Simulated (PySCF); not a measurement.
# TbF6 (-3): ligand-field states

Aim: compute the ligand-field states of TbF6 (-3).

Programs: PySCF 2.14.0, with routines of our own; each step states its level. All values are computed. Atoms count from 0.

## 1. The system as given

7 atoms, charge -3, states of the metal's open shell are computed; geometry from: model geometry, bond lengths from ionic radii.

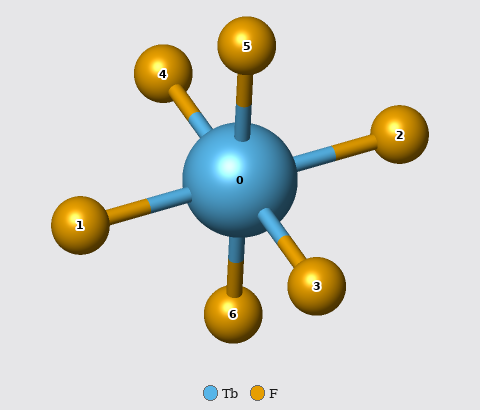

The starting geometry (terbium blue, fluorine amber); sticks join atoms by distance alone.

## 2. Ligand-field states: state-averaged CASSCF in water

The job: settings as JSON, then the geometry in Å.

```
{"job": {"kind": "lf", "basis": {"metal": "x2c-TZVPall", "ligand": "x2c-SVPall"}, "nevpt": false, "solvent": "water", "roots": {"7": 7, "5": 140, "3": 113, "1": 123}}, "charge": -3, "metal": "Tb", "open_shell": "f8"}
Tb     0.000000     0.000000     0.000000
F      0.000000     0.000000     2.223000
F      0.000000     0.000000    -2.223000
F      2.223000     0.000000     0.000000
F     -2.223000     0.000000     0.000000
F      0.000000     2.223000     0.000000
F     -0.000000    -2.223000     0.000000
```

With the program's defaults for keys left out, this is: state-averaged CASSCF of the metal f shell, state-interaction spin-orbit coupling.

The run is started by

```sh
OMP_NUM_THREADS=1 python lf_run.py task.json out
```

One launch serves the whole session: the jobs run in the order shown.

Standard output:

```text
basis functions 188, electrons 122, active (8e, 7o)
stage 1: DIIS on the effective Fock matrix, level shift 0.30
cycle   1  E = -12258.3865498100  dE = -1.226e+04  max|g| = 7.411e+00
cycle   2  E = -12142.8064504216  dE =  1.156e+02  max|g| = 2.120e+01
cycle   3  E = -11877.1705292009  dE =  2.656e+02  max|g| = 1.842e+01
cycle   4  E = -12242.7249326575  dE = -3.656e+02  max|g| = 9.499e+00
cycle   5  E = -12266.6715591116  dE = -2.395e+01  max|g| = 6.756e+00
cycle   6  E = -12300.6559663038  dE = -3.398e+01  max|g| = 1.614e+00
cycle   7  E = -12302.0093819275  dE = -1.353e+00  max|g| = 2.973e-01
cycle   8  E = -12301.7111376713  dE =  2.982e-01  max|g| = 6.246e-01
cycle   9  E = -12301.7083143854  dE =  2.823e-03  max|g| = 4.939e-01
cycle  10  E = -12302.0107006614  dE = -3.024e-01  max|g| = 2.973e-01
cycle  11  E = -12302.1379114854  dE = -1.272e-01  max|g| = 7.276e-02
cycle  12  E = -12302.1482467936  dE = -1.034e-02  max|g| = 5.578e-02
cycle  13  E = -12302.0888009196  dE =  5.945e-02  max|g| = 2.309e-01
cycle  14  E = -12301.8031444480  dE =  2.857e-01  max|g| = 5.352e-01
cycle  15  E = -12300.8341493786  dE =  9.690e-01  max|g| = 1.010e+00
stage 2: quasi-Newton rotations from the point of smallest gradient
cycle  17  E = -12302.1534750623  dE = -5.228e-03  max|g| = 2.937e-02
cycle  18  E = -12302.1537761884  dE = -3.011e-04  max|g| = 2.085e-02
cycle  19  E = -12302.1539263474  dE = -1.502e-04  max|g| = 1.325e-03
cycle  20  E = -12302.1539279875  dE = -1.640e-06  max|g| = 6.424e-04
cycle  21  E = -12302.1539283659  dE = -3.784e-07  max|g| = 6.319e-05
cycle  22  E = -12302.1539283786  dE = -1.279e-08  max|g| = 1.581e-05
cycle  23  E = -12302.1539283795  dE = -8.276e-10  max|g| = 3.479e-06
converged average energy = -12302.1539283795

 mult deg   label        CASSCF/cm-1   NEVPT2/cm-1
   7   1   7A2g                0.0
   7   3   7T2g              459.1
   7   3   7T1g             1234.2
   5   2   5Eg             25797.9
   5   3   5T2g            25820.4
   5   1   5A1g            28959.1
   5   3   5T1g            29009.9
   5   2   5Eg             29042.6
   5   3   5T2g            29379.5
   5   3   5T1g            29679.9
   5   2   5Eg             29810.4
   5   3   5T2g            29882.4
   5   3   5T2g            30617.2
   5   3   5T1g            30867.8
   5   2   5Eg             30869.6
   5   1   5A1g            30909.1
   5   3   5T1g            35100.3
   5   2   5Eg             35214.9
   5   3   5T2g            35627.8
   5   3   5T1g            35908.4
   5   3   5T2g            40245.2
   5   3   5T1g            40281.6
   5   1   5A2g            40357.2
   5   1   5A1g            40367.6
   5   3   5T2g            40426.1
   5   2   5Eg             40450.3
   5   3   5T1g            40655.2
   5   3   5T2g            40726.8
   5   1   5A2g            40774.8
   5   3   5T2g            45805.0
   5   3   5T1g            45818.3
   5   2   5Eg             45845.8
   5   3   5T1g            45989.7
   5   3   5T2g            46028.8
   5   1   5A2g            46092.1
   3   3   3T1g            47023.1
   3   3   3T1g            48114.2
   3   3   3T2g            48117.9
   3   2   3Eg             48137.8
   3   3   3T2g            48234.0
   3   3   3T1g            48275.7
   3   3   3T1g            48291.0
   3   2   3Eg             48322.4
   3   3   3T2g            48349.0
   3   1   3A2g            48378.0
   3   3   3T2g            49105.3
   3   3   3T1g            49115.2
   3   1   3A1g            49271.2
   3   3   3T1g            49350.4
   3   1   3A2g            49395.6
   3   3   3T2g            49399.3
   3   2   3Eg             49441.1
   3   3   3T1g            49461.5
   3   3   3T1g            49642.7
   3   3   3T2g            49683.2
   3   1   3A2g            49827.7
   5   1   5A1g            49967.0
   3   3   3T2g            50022.5
   3   3   3T1g            50084.6
   3   2   3Eg             50105.5

spin-orbit levels / cm-1
      0.00  x1  7T2g 0.48 7A2g 0.39 7T1g 0.10
     47.35  x3  7T2g 0.47 7A2g 0.37 7T1g 0.13
    103.26  x3  7T2g 0.44 7A2g 0.36 7T1g 0.16
    405.35  x1  7T2g 0.57 7T1g 0.40
    497.72  x3  7T1g 0.50 7T2g 0.46
    534.07  x2  7T1g 0.54 7T2g 0.43
   2107.18  x3  7T2g 0.75 7A2g 0.12 7T1g 0.11
   2378.73  x3  7T1g 0.61 7A2g 0.28 7T2g 0.08
   2439.54  x2  7T2g 0.56 7T1g 0.42
   2485.56  x3  7T2g 0.50 7T1g 0.45
   3422.78  x1  7A2g 0.51 7T1g 0.30 7T2g 0.15
   3485.54  x3  7T2g 0.42 7A2g 0.29 7T1g 0.26
   3562.49  x2  7T2g 0.70 7T1g 0.26
   3910.14  x3  7T1g 0.60 7T2g 0.30 7A2g 0.07
   4602.72  x3  7T2g 0.45 7T1g 0.40 7A2g 0.12
   4643.07  x3  7T1g 0.42 7T2g 0.35 7A2g 0.20
   4810.21  x1  7T1g 0.57 7T2g 0.40
   5399.29  x3  7T1g 0.61 7T2g 0.30 7A2g 0.05
   5636.80  x2  7T1g 0.71 7T2g 0.25
   5927.39  x3  7T1g 0.59 7T2g 0.31 7A2g 0.05
   6134.19  x1  7T1g 0.56 7T2g 0.33 7A2g 0.07
  23319.57  x1  5Eg 0.56 5T2g 0.38
  23341.14  x3  5Eg 0.47 5T2g 0.47
  23356.67  x2  5T2g 0.54 5Eg 0.41
  23421.52  x3  5T2g 0.73 5Eg 0.21
  29177.88  x1  5Eg 0.94
  29209.18  x3  5T2g 0.48 5Eg 0.46
```

Run time: 49 s. Hardware: 1 thread of Arm Neoverse V2, shared host; peak memory 0.8 GiB.

Warnings kept with the result: spin Hamiltonian not valid, low-lying orbital states.

Key values:

```
             quantity      value
spin-orbit constant ζ  1729 cm⁻¹
```

Powder susceptibility:

```
T (K)  χT (cm³ K/mol)  μ(eff)
    2           0.689    2.35
    5           1.723    3.71
   10           3.438    5.24
   20           6.382    7.14
   30           8.188    8.09
   50           9.768    8.84
   75          10.443    9.14
  100          10.734    9.27
  150          11.028    9.39
  200          11.199    9.46
  250          11.314    9.51
  300          11.395    9.55
```

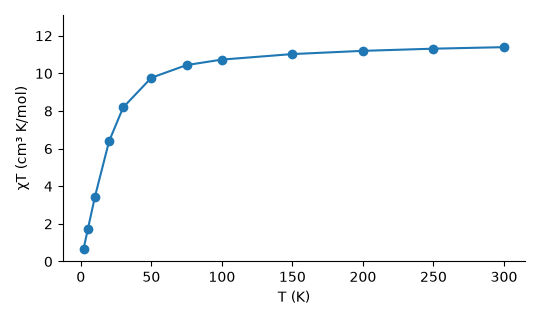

χT against temperature.

## 3. Ligand-field states: state-averaged CASSCF (basis x2c-SV(P)all) in water

The job: settings as JSON, then the geometry in Å.

```
{"job": {"kind": "lf", "basis": "x2c-SV(P)all", "nevpt": false, "solvent": "water", "roots": {"7": 7, "5": 140, "3": 113, "1": 123}}, "charge": -3, "metal": "Tb", "open_shell": "f8"}
Tb     0.000000     0.000000     0.000000
F      0.000000     0.000000     2.223000
F      0.000000     0.000000    -2.223000
F      2.223000     0.000000     0.000000
F     -2.223000     0.000000     0.000000
F      0.000000     2.223000     0.000000
F     -0.000000    -2.223000     0.000000
```

Level: state-averaged CASSCF of the metal f shell, state-interaction spin-orbit coupling.

Standard output:

```text
basis functions 160, electrons 122, active (8e, 7o)
stage 1: DIIS on the effective Fock matrix, level shift 0.30
cycle   1  E = -12257.1549863222  dE = -1.226e+04  max|g| = 8.934e+00
cycle   2  E = -12228.0971631688  dE =  2.906e+01  max|g| = 1.332e+01
cycle   3  E = -12070.9285509198  dE =  1.572e+02  max|g| = 1.485e+01
cycle   4  E = -12298.5685318363  dE = -2.276e+02  max|g| = 2.098e+00
cycle   5  E = -12297.0220637106  dE =  1.546e+00  max|g| = 1.736e+00
cycle   6  E = -12299.8955753517  dE = -2.874e+00  max|g| = 5.594e-01
cycle   7  E = -12300.2600866800  dE = -3.645e-01  max|g| = 3.480e-01
cycle   8  E = -12300.3490063559  dE = -8.892e-02  max|g| = 3.165e-01
cycle   9  E = -12300.4330740817  dE = -8.407e-02  max|g| = 3.400e-01
cycle  10  E = -12300.4355022849  dE = -2.428e-03  max|g| = 2.196e-01
cycle  11  E = -12300.4450224802  dE = -9.520e-03  max|g| = 2.789e-01
cycle  12  E = -12300.4529971894  dE = -7.975e-03  max|g| = 2.784e-01
cycle  13  E = -12300.4624303929  dE = -9.433e-03  max|g| = 3.274e-01
cycle  14  E = -12300.5022491944  dE = -3.982e-02  max|g| = 3.923e-01
cycle  15  E = -12300.5052000156  dE = -2.951e-03  max|g| = 4.175e-01
stage 2: quasi-Newton rotations from the point of smallest gradient
cycle  17  E = -12300.7296021759  dE = -2.941e-01  max|g| = 3.964e-01
cycle  18  E = -12301.0770986454  dE = -3.475e-01  max|g| = 3.510e-01
cycle  20  E = -12301.6014172595  dE = -5.243e-01  max|g| = 1.732e-01
cycle  21  E = -12301.6422045344  dE = -4.079e-02  max|g| = 1.900e-01
cycle  23  E = -12301.6801618754  dE = -3.796e-02  max|g| = 9.128e-02
cycle  24  E = -12301.6867780853  dE = -6.616e-03  max|g| = 3.650e-02
cycle  25  E = -12301.6883545539  dE = -1.576e-03  max|g| = 2.877e-03
cycle  26  E = -12301.6883710685  dE = -1.651e-05  max|g| = 1.680e-03
cycle  27  E = -12301.6883739029  dE = -2.834e-06  max|g| = 3.296e-04
cycle  28  E = -12301.6883740538  dE = -1.509e-07  max|g| = 4.958e-05
cycle  29  E = -12301.6883740647  dE = -1.092e-08  max|g| = 1.391e-05
cycle  30  E = -12301.6883740653  dE = -5.784e-10  max|g| = 6.364e-06
converged average energy = -12301.6883740653

 mult deg   label        CASSCF/cm-1   NEVPT2/cm-1
   7   1   7A2g                0.0
   7   3   7T2g              444.2
   7   3   7T1g             1234.2
   5   2   5Eg             25783.7
   5   3   5T2g            25805.9
   5   1   5A1g            28954.3
   5   3   5T1g            29006.7
   5   2   5Eg             29040.7
   5   3   5T2g            29370.8
   5   3   5T1g            29680.8
   5   2   5Eg             29809.3
   5   3   5T2g            29883.4
   5   3   5T2g            30611.0
   5   3   5T1g            30861.4
   5   2   5Eg             30866.1
   5   1   5A1g            30900.7
   5   3   5T1g            35114.1
   5   2   5Eg             35230.7
   5   3   5T2g            35642.1
   5   3   5T1g            35928.0
   5   3   5T2g            40253.2
   5   3   5T1g            40292.0
   5   1   5A2g            40377.0
   5   1   5A1g            40379.4
   5   3   5T2g            40438.9
   5   2   5Eg             40460.2
   5   3   5T1g            40670.7
   5   3   5T2g            40742.0
   5   1   5A2g            40788.6
   5   3   5T2g            45818.4
   5   3   5T1g            45834.5
   5   2   5Eg             45862.4
   5   3   5T1g            46009.1
   5   3   5T2g            46050.7
   5   1   5A2g            46117.2
   3   3   3T1g            46991.7
   3   3   3T1g            48099.3
   3   3   3T2g            48103.4
   3   2   3Eg             48125.0
   3   3   3T2g            48223.9
   3   3   3T1g            48272.6
   3   3   3T1g            48286.8
   3   2   3Eg             48320.3
   3   3   3T2g            48347.9
   3   1   3A2g            48378.2
   3   3   3T2g            49097.8
   3   3   3T1g            49107.1
   3   1   3A1g            49263.1
   3   3   3T1g            49343.9
   3   1   3A2g            49388.6
   3   3   3T2g            49393.1
   3   2   3Eg             49438.5
   3   3   3T1g            49458.0
   3   3   3T1g            49630.5
   3   3   3T2g            49672.2
   3   1   3A2g            49810.6
   5   1   5A1g            49987.2
   3   3   3T2g            50013.5
   3   3   3T1g            50072.3
   3   2   3Eg             50098.5

spin-orbit levels / cm-1
      0.00  x1  7T2g 0.48 7A2g 0.39 7T1g 0.10
     47.46  x3  7T2g 0.47 7A2g 0.37 7T1g 0.13
    103.67  x3  7T2g 0.45 7A2g 0.36 7T1g 0.16
    404.28  x1  7T2g 0.57 7T1g 0.40
    498.21  x3  7T1g 0.49 7T2g 0.46
    535.06  x2  7T1g 0.54 7T2g 0.43
   2097.87  x3  7T2g 0.75 7A2g 0.12 7T1g 0.11
   2379.61  x3  7T1g 0.61 7A2g 0.28 7T2g 0.08
   2432.96  x2  7T2g 0.56 7T1g 0.41
   2479.76  x3  7T2g 0.50 7T1g 0.45
   3419.71  x1  7A2g 0.51 7T1g 0.30 7T2g 0.15
   3478.37  x3  7T2g 0.42 7A2g 0.29 7T1g 0.26
   3551.10  x2  7T2g 0.70 7T1g 0.27
   3904.67  x3  7T1g 0.60 7T2g 0.30 7A2g 0.07
   4592.75  x3  7T2g 0.45 7T1g 0.40 7A2g 0.12
   4634.58  x3  7T1g 0.42 7T2g 0.35 7A2g 0.20
   4800.99  x1  7T1g 0.57 7T2g 0.39
   5390.18  x3  7T1g 0.61 7T2g 0.29 7A2g 0.05
   5628.06  x2  7T1g 0.71 7T2g 0.25
   5916.57  x3  7T1g 0.59 7T2g 0.31 7A2g 0.05
   6122.51  x1  7T1g 0.56 7T2g 0.33 7A2g 0.07
  23318.37  x1  5Eg 0.56 5T2g 0.38
  23339.47  x3  5Eg 0.47 5T2g 0.47
  23354.66  x2  5T2g 0.54 5Eg 0.41
  23419.79  x3  5T2g 0.73 5Eg 0.21
  29159.47  x1  5Eg 0.94
  29191.50  x3  5T2g 0.48 5Eg 0.46
```

Wall time 41 s (1 thread of Arm Neoverse V2, shared host); peak memory 0.74 GiB.

Warnings kept with the result: spin Hamiltonian not valid, low-lying orbital states.

In short:

```
             quantity      value
spin-orbit constant ζ  1725 cm⁻¹
```

Powder susceptibility:

| T (K) | χT (cm³ K/mol) | μ(eff) |
| --- | --- | --- |
| 2 | 0.688 | 2.35 |
| 20 | 6.371 | 7.14 |
| 100 | 10.732 | 9.26 |
| 300 | 11.395 | 9.55 |

## 4. Ligand-field states: state-averaged CASSCF (basis x2c-SVPall) in water

The job: settings as JSON, then the geometry in Å.

```
{"job": {"kind": "lf", "basis": "x2c-SVPall", "nevpt": false, "solvent": "water", "roots": {"7": 7, "5": 140, "3": 113, "1": 123}}, "charge": -3, "metal": "Tb", "open_shell": "f8"}
Tb     0.000000     0.000000     0.000000
F      0.000000     0.000000     2.223000
F      0.000000     0.000000    -2.223000
F      2.223000     0.000000     0.000000
F     -2.223000     0.000000     0.000000
F      0.000000     2.223000     0.000000
F     -0.000000    -2.223000     0.000000
```

With the program's defaults for keys left out, this is: state-averaged CASSCF of the metal f shell, state-interaction spin-orbit coupling.

Standard output:

```text
basis functions 169, electrons 122, active (8e, 7o)
stage 1: DIIS on the effective Fock matrix, level shift 0.30
cycle   1  E = -12257.1456540617  dE = -1.226e+04  max|g| = 8.905e+00
cycle   2  E = -12228.1800866330  dE =  2.897e+01  max|g| = 1.373e+01
cycle   3  E = -12071.2944842161  dE =  1.569e+02  max|g| = 1.473e+01
cycle   4  E = -12298.6160600204  dE = -2.273e+02  max|g| = 2.105e+00
cycle   5  E = -12296.4152715902  dE =  2.201e+00  max|g| = 2.375e+00
cycle   6  E = -12300.7645781851  dE = -4.349e+00  max|g| = 4.097e-01
cycle   7  E = -12301.2365124098  dE = -4.719e-01  max|g| = 5.561e-01
cycle   8  E = -12301.5492641306  dE = -3.128e-01  max|g| = 2.680e-01
cycle   9  E = -12301.6083353450  dE = -5.907e-02  max|g| = 2.463e-01
cycle  10  E = -12301.5255950918  dE =  8.274e-02  max|g| = 4.865e-01
cycle  11  E = -12301.4516611135  dE =  7.393e-02  max|g| = 6.081e-01
cycle  12  E = -12301.4185176979  dE =  3.314e-02  max|g| = 6.443e-01
cycle  13  E = -12301.4007535292  dE =  1.776e-02  max|g| = 6.600e-01
cycle  14  E = -12301.3858697173  dE =  1.488e-02  max|g| = 6.738e-01
cycle  15  E = -12301.3595788033  dE =  2.629e-02  max|g| = 7.023e-01
stage 2: quasi-Newton rotations from the point of smallest gradient
cycle  17  E = -12301.6462890192  dE = -3.795e-02  max|g| = 2.764e-01
cycle  18  E = -12301.6911516857  dE = -4.486e-02  max|g| = 1.290e-02
cycle  19  E = -12301.6914228905  dE = -2.712e-04  max|g| = 4.321e-03
cycle  20  E = -12301.6914660002  dE = -4.311e-05  max|g| = 1.363e-03
cycle  21  E = -12301.6914679425  dE = -1.942e-06  max|g| = 4.803e-04
cycle  22  E = -12301.6914682591  dE = -3.166e-07  max|g| = 1.618e-04
cycle  23  E = -12301.6914682690  dE = -9.930e-09  max|g| = 2.059e-05
cycle  24  E = -12301.6914682694  dE = -3.456e-10  max|g| = 3.396e-06
converged average energy = -12301.6914682694

 mult deg   label        CASSCF/cm-1   NEVPT2/cm-1
   7   1   7A2g                0.0
   7   3   7T2g              450.1
   7   3   7T1g             1252.6
   5   2   5Eg             25831.6
   5   3   5T2g            25855.8
   5   1   5A1g            28987.1
   5   3   5T1g            29040.4
   5   2   5Eg             29075.0
   5   3   5T2g            29409.4
   5   3   5T1g            29724.9
   5   2   5Eg             29855.4
   5   3   5T2g            29931.0
   5   3   5T2g            30657.9
   5   3   5T1g            30911.8
   5   2   5Eg             30917.3
   5   1   5A1g            30951.0
   5   3   5T1g            35139.8
   5   2   5Eg             35258.3
   5   3   5T2g            35675.5
   5   3   5T1g            35966.0
   5   3   5T2g            40289.5
   5   3   5T1g            40328.9
   5   1   5A2g            40414.4
   5   1   5A1g            40418.9
   5   3   5T2g            40478.3
   5   2   5Eg             40500.5
   5   3   5T1g            40710.9
   5   3   5T2g            40784.0
   5   1   5A2g            40832.1
   5   3   5T2g            45857.5
   5   3   5T1g            45873.1
   5   2   5Eg             45901.9
   5   3   5T1g            46052.7
   5   3   5T2g            46094.9
   5   1   5A2g            46163.0
   3   3   3T1g            47083.6
   3   3   3T1g            48162.9
   3   3   3T2g            48166.6
   3   2   3Eg             48189.1
   3   3   3T2g            48291.3
   3   3   3T1g            48339.1
   3   3   3T1g            48354.5
   3   2   3Eg             48388.6
   3   3   3T2g            48416.7
   3   1   3A2g            48447.9
   3   3   3T2g            49164.5
   3   3   3T1g            49174.2
   3   1   3A1g            49330.6
   3   3   3T1g            49413.6
   3   1   3A2g            49458.1
   3   3   3T2g            49463.0
   3   2   3Eg             49511.0
   3   3   3T1g            49530.0
   3   3   3T1g            49703.6
   3   3   3T2g            49745.8
   3   1   3A2g            49885.6
   5   1   5A1g            50022.9
   3   3   3T2g            50092.1
   3   3   3T1g            50147.8
   3   2   3Eg             50178.9

spin-orbit levels / cm-1
      0.00  x1  7T2g 0.48 7A2g 0.39 7T1g 0.10
     47.91  x3  7T2g 0.47 7A2g 0.37 7T1g 0.13
    104.62  x3  7T2g 0.45 7A2g 0.36 7T1g 0.16
    410.35  x1  7T2g 0.57 7T1g 0.40
    505.44  x3  7T1g 0.49 7T2g 0.46
    542.91  x2  7T1g 0.53 7T2g 0.43
   2098.89  x3  7T2g 0.76 7A2g 0.12 7T1g 0.11
   2386.11  x3  7T1g 0.61 7A2g 0.28 7T2g 0.08
   2438.64  x2  7T2g 0.56 7T1g 0.41
   2485.69  x3  7T2g 0.51 7T1g 0.44
   3421.27  x1  7A2g 0.51 7T1g 0.30 7T2g 0.16
   3480.83  x3  7T2g 0.42 7A2g 0.29 7T1g 0.26
   3555.43  x2  7T2g 0.70 7T1g 0.27
   3912.77  x3  7T1g 0.59 7T2g 0.30 7A2g 0.07
   4598.31  x3  7T2g 0.44 7T1g 0.40 7A2g 0.12
   4639.91  x3  7T1g 0.42 7T2g 0.34 7A2g 0.20
   4809.42  x1  7T1g 0.57 7T2g 0.39
   5399.14  x3  7T1g 0.62 7T2g 0.29 7A2g 0.05
   5638.70  x2  7T1g 0.71 7T2g 0.24
   5925.53  x3  7T1g 0.59 7T2g 0.31 7A2g 0.05
   6131.15  x1  7T1g 0.56 7T2g 0.33 7A2g 0.06
  23359.26  x1  5Eg 0.56 5T2g 0.38
  23380.87  x3  5Eg 0.47 5T2g 0.47
  23396.43  x2  5T2g 0.54 5Eg 0.41
  23463.01  x3  5T2g 0.73 5Eg 0.21
  29198.85  x1  5Eg 0.94
  29232.15  x3  5T2g 0.48 5Eg 0.46
```

Run time: 44 s. Hardware: 1 thread of Arm Neoverse V2, shared host; peak memory 0.76 GiB.

Warnings kept with the result: spin Hamiltonian not valid, low-lying orbital states.

From this job:

| quantity | value |
| --- | --- |
| spin-orbit constant ζ | 1725 cm⁻¹ |

Powder susceptibility:

```csv
T (K),χT (cm³ K/mol),μ(eff)
2,0.681,2.33
20,6.326,7.11
100,10.722,9.26
300,11.387,9.54
```

## 5. Ligand field across the series

From the CASSCF states (cm⁻¹; the spread is that of the fitted one-electron ligand-field levels):

```csv
step,setting,ground state,next state,orbital spread,ζ,"μ(eff), 300 K"
2,as given,7A2g,7T2g at 459,1034,1729,9.55
3,basis x2c-SV(P)all,7A2g,7T2g at 444,1035,1725,9.55
4,basis x2c-SVPall,7A2g,7T2g at 450,1052,1725,9.54
```

## 6. Summary of results

| quantity | value |
| --- | --- |
| spin-orbit constant ζ (step 2, state-averaged CASSCF in water) | 1729 cm⁻¹ |
| ground multiplicity, μ(eff) at 300 K (step 2, 6 donors at 2.22 Å) | 7, 9.55 μB |
| ground multiplicity, μ(eff) at 300 K (step 3, 6 donors at 2.22 Å) | 7, 9.55 μB |
| ground multiplicity, μ(eff) at 300 K (step 4, 6 donors at 2.22 Å) | 7, 9.54 μB |

**Reading.** In step 2, χT goes from 0.69 at 2 K to 11.40 cm³ K/mol at 300 K, as higher levels fill or mix in.
